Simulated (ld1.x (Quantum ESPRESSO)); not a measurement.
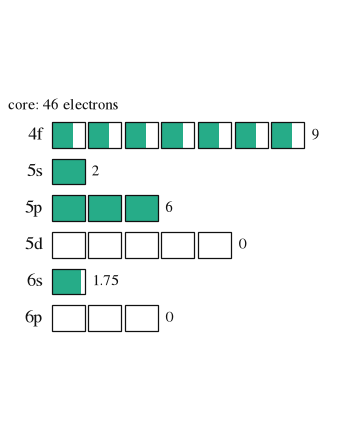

Figure 1. The valence shells of the reference configuration: a box for each of the 2l + 1 orbitals, shaded by the share of the shell that is filled, with the electron count at the right.

Run report: Tb, pseudopotential generation (part 1 of 2)

System: terbium (Tb, Z = 65), core [Kr] 4d10, reference valence 4f9 5s2 5p6 5d0 6s1.75 6p0 (an ion of charge +0.25), valence charge 19.
Method: PAW potential, PBE, scalar-relativistic, made with ld1.x (Quantum ESPRESSO) 7.5.

**The program's output**
```
     Program LD1 v.7.5
     --------------------------- All-electron run ----------------------------

     Tb
     scalar relativistic calculation

     atomic number is 65.00
     dft =PBE   lsd =0 sic =0 latt =0  beta=0.20 tr2=1.0E-14
     Exchange-correlation= PBE
                           (   1   4   3   4   0   0   0)
     mesh =1263 r(mesh) =  99.54529 a.u. xmin = -7.00 dx = 0.01250
     1 Ry =  13.60569312 eV, c = 137.03599908

     n l     nl                  e(Ry)          e(Ha)          e(eV)
     1 0     1S 1( 2.00)     -3811.9142     -1905.9571    -51863.7347
     2 0     2S 1( 2.00)      -631.9789      -315.9894     -8598.5107
     2 1     2P 1( 6.00)      -561.5366      -280.7683     -7640.0940
     3 0     3S 1( 2.00)      -140.2527       -70.1263     -1908.2347
     3 1     3P 1( 6.00)      -118.5328       -59.2664     -1612.7205
     4 0     4S 1( 2.00)       -27.8633       -13.9317      -379.0998
     4 1     4P 1( 6.00)       -20.7143       -10.3571      -281.8319
     3 2     3D 1(10.00)       -90.2519       -45.1259     -1227.9393
     5 0     5S 1( 2.00)        -3.5991        -1.7996       -48.9687
     5 1     5P 1( 6.00)        -1.9340        -0.9670       -26.3132
     4 2     4D 1(10.00)       -10.9062        -5.4531      -148.3865
     4 3     4F 1( 9.00)        -0.3308        -0.1654        -4.5002
     5 2     5D 1( 0.00)        -0.1914        -0.0957        -2.6045
     6 0     6S 1( 1.75)        -0.3600        -0.1800        -4.8982
     6 1     6P 1( 0.00)        -0.1585        -0.0792        -2.1562

     final scf error:  8.0E-15 reached in  31 iterations

     Etot =  -23417.811136 Ry,  -11708.905568 Ha, -318615.551935 eV

     Ekin =   25206.908328 Ry,   12603.454164 Ha,  342957.459296 eV
     Encl =  -57225.343543 Ry,  -28612.671772 Ha, -778590.463105 eV
     Eh   =    9112.302018 Ry,    4556.151009 Ha,  123979.184902 eV
     Exc  =    -511.677940 Ry,    -255.838970 Ha,   -6961.733028 eV

     normalization and overlap integrals

     s(1S/1S) =  1.000000  <r> =   0.0215  <r2> =    0.0006  r(max) =   0.0136
     s(2S/2S) =  1.000000  <r> =   0.0915  <r2> =    0.0099  r(max) =   0.0772
     s(2P/2P) =  1.000000  <r> =   0.0809  <r2> =    0.0080  r(max) =   0.0632
     s(3S/3S) =  1.000000  <r> =   0.2393  <r2> =    0.0655  r(max) =   0.2205
     s(3P/3P) =  1.000000  <r> =   0.2381  <r2> =    0.0657  r(max) =   0.2150
     s(4S/4S) =  1.000000  <r> =   0.5414  <r2> =    0.3309  r(max) =   0.5031
     s(4P/4P) =  1.000000  <r> =   0.5736  <r2> =    0.3743  r(max) =   0.5289
     s(3D/3D) =  1.000000  <r> =   0.2165  <r2> =    0.0551  r(max) =   0.1761
     s(5S/5S) =  1.000000  <r> =   1.3267  <r2> =    1.9829  r(max) =   1.1772
     s(5P/5P) =  1.000000  <r> =   1.5727  <r2> =    2.8200  r(max) =   1.3507
     s(4D/4D) =  1.000000  <r> =   0.6238  <r2> =    0.4517  r(max) =   0.5491
     s(4F/4F) =  1.000000  <r> =   0.9083  <r2> =    1.1549  r(max) =   0.5561
     s(5D/5D) =  1.000000  <r> =   3.2170  <r2> =   13.0171  r(max) =   2.0920
     s(6S/6S) =  1.000000  <r> =   4.0486  <r2> =   18.6032  r(max) =   3.4491
     s(6P/6P) =  1.000000  <r> =   5.5760  <r2> =   35.5310  r(max) =   4.6558

     ------------------------ End of All-electron run ------------------------

     --------------------- Generating PAW atomic setup --------------------

      Generating local potential from pseudized AE potential:
      Matching radius rcloc =   2.9500

      Local pseudo, rcloc= 2.932 Estimated cut-off energy=     2.82 Ry

      Computing core charge for nlcc:

       r > 0.58 : true rho core
      Core charge pseudized with two Bessel functions
      Integrated core pseudo-charge :  23.35
      Wfc-us  5S rcutus= 1.734  Estimated cut-off energy=    17.26 Ry
      Wfc-us  6S rcutus= 1.734  Estimated cut-off energy=    30.46 Ry
      Wfc-us  5P rcutus= 3.082  Estimated cut-off energy=     9.29 Ry
      Wfc-us  6P rcutus= 3.082  Estimated cut-off energy=    17.46 Ry
      Wfc-us  5D rcutus= 3.672  Estimated cut-off energy=     8.50 Ry
      Wfc-us  5D rcutus= 3.672  Estimated cut-off energy=     9.44 Ry
      Wfc-us  4F rcutus= 1.493  Estimated cut-off energy=    71.43 Ry
      Wfc-us  4F rcutus= 1.493  Estimated cut-off energy=   102.85 Ry

     Required augmentation: PSQ   radius:    3.650000
      Problem with multipole  5  2:  5  2 l3=  4     -0.0000103

     Q pseudized with Bessel functions
     Expected ecutrho=     474.5828 due to l1=  3   l2=  3

     Estimated PAW energy = -728.389282 Ryd

     The PAW screened D coefficients
     0.52654     0.22421     0.00000     0.00000     0.00000     0.00000
     0.00000     0.00000
     0.22421     0.05572     0.00000     0.00000     0.00000     0.00000
     0.00000     0.00000
     0.00000     0.00000    -1.50172     0.11262     0.00000     0.00000
     0.00000     0.00000
     0.00000     0.00000     0.11262    -0.27303     0.00000     0.00000
     0.00000     0.00000
     0.00000     0.00000     0.00000     0.00000    -0.16490     0.03565
     0.00000     0.00000
     0.00000     0.00000     0.00000     0.00000     0.03565     0.30167
     0.00000     0.00000
     0.00000     0.00000     0.00000     0.00000     0.00000     0.00000
    -3.40031    -1.75505
     0.00000     0.00000     0.00000     0.00000     0.00000     0.00000
    -1.75505    -1.11344

     The PAW descreened D coefficients (US)
    -2.58099    -0.80559     0.00000     0.00000     0.00000     0.00000
     0.00000     0.00000
    -0.80559    -0.21532     0.00000     0.00000     0.00000     0.00000
     0.00000     0.00000
     0.00000     0.00000     2.17235    -0.94375     0.00000     0.00000
     0.00000     0.00000
     0.00000     0.00000    -0.94375    -2.53482     0.00000     0.00000
     0.00000     0.00000
     0.00000     0.00000     0.00000     0.00000     1.86184     0.97903
     0.00000     0.00000
     0.00000     0.00000     0.00000     0.00000     0.97903     1.23437
     0.00000     0.00000
     0.00000     0.00000     0.00000     0.00000     0.00000     0.00000
     0.27027     0.32108
     0.00000     0.00000     0.00000     0.00000     0.00000     0.00000
     0.32108     0.08111

     ------------------- End of pseudopotential generation -------------------

     --------------------------- All-electron run ----------------------------

     Tb
     scalar relativistic calculation

     atomic number is 65.00
     dft = SLA  PW   PBX  PBC   lsd =0 sic =0 latt =0  beta=0.20 tr2=1.0E-14
     Exchange-correlation=  SLA  PW   PBX  PBC
                           (   1   4   3   4   0   0   0)
     mesh =1263 r(mesh) =  99.54529 a.u. xmin = -7.00 dx = 0.01250
     1 Ry =  13.60569312 eV, c = 137.03599908

     n l     nl                  e(Ry)          e(Ha)          e(eV)
     1 0     1S 1( 2.00)     -3811.9142     -1905.9571    -51863.7347
     2 0     2S 1( 2.00)      -631.9789      -315.9894     -8598.5107
     2 1     2P 1( 6.00)      -561.5366      -280.7683     -7640.0940
     3 0     3S 1( 2.00)      -140.2527       -70.1263     -1908.2347
     3 1     3P 1( 6.00)      -118.5328       -59.2664     -1612.7205
     4 0     4S 1( 2.00)       -27.8633       -13.9317      -379.0998
     4 1     4P 1( 6.00)       -20.7143       -10.3571      -281.8319
     3 2     3D 1(10.00)       -90.2519       -45.1259     -1227.9393
     5 0     5S 1( 2.00)        -3.5991        -1.7996       -48.9687
     5 1     5P 1( 6.00)        -1.9340        -0.9670       -26.3132
     4 2     4D 1(10.00)       -10.9062        -5.4531      -148.3865
     4 3     4F 1( 9.00)        -0.3308        -0.1654        -4.5002
     5 2     5D 1( 0.00)        -0.1914        -0.0957        -2.6045
     6 0     6S 1( 1.75)        -0.3600        -0.1800        -4.8982
     6 1     6P 1( 0.00)        -0.1585        -0.0792        -2.1562

     final scf error:  8.0E-15 reached in  31 iterations

     Etot =  -23417.811136 Ry,  -11708.905568 Ha, -318615.551935 eV

     Ekin =   25206.908328 Ry,   12603.454164 Ha,  342957.459296 eV
     Encl =  -57225.343543 Ry,  -28612.671772 Ha, -778590.463105 eV
     Eh   =    9112.302018 Ry,    4556.151009 Ha,  123979.184902 eV
     Exc  =    -511.677940 Ry,    -255.838970 Ha,   -6961.733028 eV

     normalization and overlap integrals

     s(1S/1S) =  1.000000  <r> =   0.0215  <r2> =    0.0006  r(max) =   0.0136
     s(2S/2S) =  1.000000  <r> =   0.0915  <r2> =    0.0099  r(max) =   0.0772
     s(2P/2P) =  1.000000  <r> =   0.0809  <r2> =    0.0080  r(max) =   0.0632
     s(3S/3S) =  1.000000  <r> =   0.2393  <r2> =    0.0655  r(max) =   0.2205
     s(3P/3P) =  1.000000  <r> =   0.2381  <r2> =    0.0657  r(max) =   0.2150
     s(4S/4S) =  1.000000  <r> =   0.5414  <r2> =    0.3309  r(max) =   0.5031
     s(4P/4P) =  1.000000  <r> =   0.5736  <r2> =    0.3743  r(max) =   0.5289
     s(3D/3D) =  1.000000  <r> =   0.2165  <r2> =    0.0551  r(max) =   0.1761
     s(5S/5S) =  1.000000  <r> =   1.3267  <r2> =    1.9829  r(max) =   1.1772
     s(5P/5P) =  1.000000  <r> =   1.5727  <r2> =    2.8200  r(max) =   1.3507
     s(4D/4D) =  1.000000  <r> =   0.6238  <r2> =    0.4517  r(max) =   0.5491
     s(4F/4F) =  1.000000  <r> =   0.9083  <r2> =    1.1549  r(max) =   0.5561
     s(5D/5D) =  1.000000  <r> =   3.2170  <r2> =   13.0171  r(max) =   2.0920
     s(6S/6S) =  1.000000  <r> =   4.0486  <r2> =   18.6032  r(max) =   3.4491
     s(6P/6P) =  1.000000  <r> =   5.5760  <r2> =   35.5310  r(max) =   4.6558

     ------------------------ End of All-electron run ------------------------

     Computing logarithmic derivative in   3.93292
     Computing logarithmic derivative in   3.93292
     Computing the partial wave expansion
     R is outside the sphere for l=    0 j= 0.00
     R is outside the sphere for l=    0 j= 0.00
     R is outside the sphere for l=    1 j= 0.00
     R is outside the sphere for l=    1 j= 0.00
     R is outside the sphere for l=    2 j= 0.00
     R is outside the sphere for l=    2 j= 0.00
     R is outside the sphere for l=    3 j= 0.00
     R is outside the sphere for l=    3 j= 0.00

     ---------------------- Testing the pseudopotential ----------------------

     Tb
     scalar relativistic calculation

     atomic number is 65.00   valence charge is 19.00
     dft = SLA  PW   PBX  PBC   lsd =0 sic =0 latt =0  beta=0.20 tr2=1.0E-14
     mesh =1263 r(mesh) =  99.54529 xmin = -7.00 dx = 0.01250

     n l     nl             e AE (Ry)        e PS (Ry)    De AE-PS (Ry)
     4 3     4F   1( 9.00)       -0.33076       -0.33083        0.00007
     1 0     5S   1( 2.00)       -3.59913       -3.59919        0.00006
     2 1     5P   1( 6.00)       -1.93399       -1.93404        0.00005
     3 2     5D   1( 0.00)       -0.19143       -0.19146        0.00003
     2 0     6S   1( 1.75)       -0.36001       -0.36003        0.00002
     3 1     6P   1( 0.00)       -0.15848       -0.15850        0.00002

     eps = 7.6E-15  iter =  6

     Etot =  -23417.811136 Ry,  -11708.905568 Ha, -318615.551935 eV
     Etotps =  -728.389295 Ry,    -364.194647 Ha,   -9910.241217 eV

     Ekin =     492.727048 Ry,     246.363524 Ha,    6703.893010 eV
     Encl =    -951.842126 Ry,    -475.921063 Ha,  -12950.471867 eV
     Ehrt =     242.403611 Ry,     121.201806 Ha,    3298.069145 eV
     Ecxc =    -511.677828 Ry,    -255.838914 Ha,   -6961.731504 eV
     (Ecc =     -81.717636 Ry,     -40.858818 Ha,   -1111.825079 eV)

     ---------------------- End of pseudopotential test ----------------------
```

**Output of the test run (extracts)**
```
     ---------------------- Testing the pseudopotential ----------------------

     Tb
     scalar relativistic calculation

     atomic number is 65.00   valence charge is 19.00
     dft =SLA  PW   PBX  PBC   lsd =0 sic =0 latt =0  beta=0.20 tr2=1.0E-14
     mesh =1263 r(mesh) =  99.54529 xmin = -7.00 dx = 0.01250

     n l     nl             e AE (Ry)        e PS (Ry)    De AE-PS (Ry)
     4 3     4F   1( 9.00)       -0.33076       -0.33083        0.00007
     1 0     5S   1( 2.00)       -3.59913       -3.59919        0.00006
     2 1     5P   1( 6.00)       -1.93399       -1.93404        0.00005
     3 2     5D   1( 0.00)       -0.19143       -0.19146        0.00003
     2 0     6S   1( 1.75)       -0.36001       -0.36003        0.00002
     3 1     6P   1( 0.00)       -0.15848       -0.15850        0.00002

     eps = 7.4E-15  iter =  6

     Etot =  -23417.811136 Ry,  -11708.905568 Ha, -318615.551935 eV
     Etotps =  -728.389295 Ry,    -364.194647 Ha,   -9910.241216 eV

     Ekin =     492.727048 Ry,     246.363524 Ha,    6703.893009 eV
     Encl =    -951.842126 Ry,    -475.921063 Ha,  -12950.471865 eV
     Ehrt =     242.403611 Ry,     121.201806 Ha,    3298.069144 eV
     Ecxc =    -511.677828 Ry,    -255.838914 Ha,   -6961.731504 eV
     (Ecc =     -81.717636 Ry,     -40.858818 Ha,   -1111.825079 eV)

     ---------------------- End of pseudopotential test ----------------------

     ---------------------- Testing the pseudopotential ----------------------

     Tb
     scalar relativistic calculation

     atomic number is 65.00   valence charge is 19.00
     dft =SLA  PW   PBX  PBC   lsd =0 sic =0 latt =0  beta=0.20 tr2=1.0E-14
     mesh =1263 r(mesh) =  99.54529 xmin = -7.00 dx = 0.01250

     n l     nl             e AE (Ry)        e PS (Ry)    De AE-PS (Ry)
     4 3     4F   1( 9.00)       -0.22265       -0.22293        0.00028
     1 0     5S   1( 2.00)       -3.48997       -3.49008        0.00011
     2 1     5P   1( 6.00)       -1.82491       -1.82499        0.00008
     3 2     5D   1( 0.00)       -0.09556       -0.09559        0.00004
     2 0     6S   1( 2.00)       -0.27228       -0.27232        0.00005
     3 1     6P   1( 0.00)       -0.08613       -0.08618        0.00005

     eps = 4.7E-15  iter = 12

     Etot =  -23417.890058 Ry,  -11708.945029 Ha, -318616.625721 eV
     Etotps =  -728.468261 Ry,    -364.234130 Ha,   -9911.315606 eV
     dEtot_ae =      -0.078922 Ry
     dEtot_ps =      -0.078966 Ry,   Delta E=       0.000044 Ry

     Ekin =     492.758078 Ry,     246.379039 Ha,    6704.315199 eV
     Encl =    -953.916308 Ry,    -476.958154 Ha,  -12978.692549 eV
     Ehrt =     244.433569 Ry,     122.216785 Ha,    3325.688130 eV
     Ecxc =    -511.743600 Ry,    -255.871800 Ha,   -6962.626386 eV
     (Ecc =     -81.717636 Ry,     -40.858818 Ha,   -1111.825079 eV)

     ---------------------- End of pseudopotential test ----------------------
```

(Continued in part 2.) Outcome of the run: generated.

Cost: the run behind this took 2.3 s of wall time on one thread (processor not recorded).
